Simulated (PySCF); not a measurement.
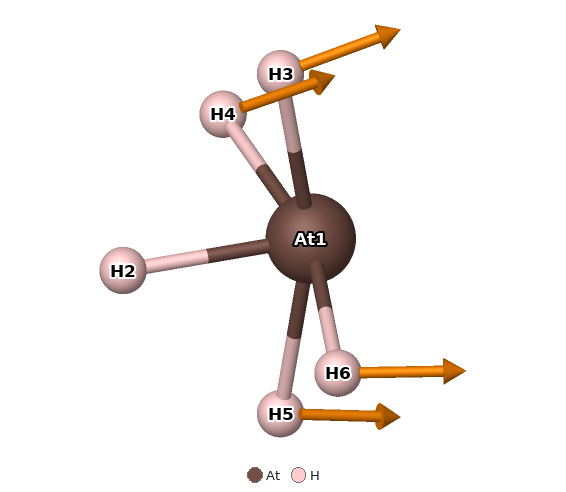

The arrows show one normal mode. Harmonic vibrations computed with RKS-based PBE0, At def2-TZVP with ECP60, H def2-TZVP; scalar-relativistic core potentials; density fitting (PySCF 2.14.0) at a stationary point of the same level.

### What kind of motion is it?

Mostly H–At–H bending.

### Estimate its harmonic wavenumber.

812 cm⁻¹, symmetry a1 in C4v, infrared intensity 177 km/mol; it is mode 5 of 12 counted from the lowest.

Time and hardware: the PySCF run behind this (6 atoms in its input) took 49 s (wall time) on 2 threads of Arm Neoverse N1. The host was shared, so the time is rough.
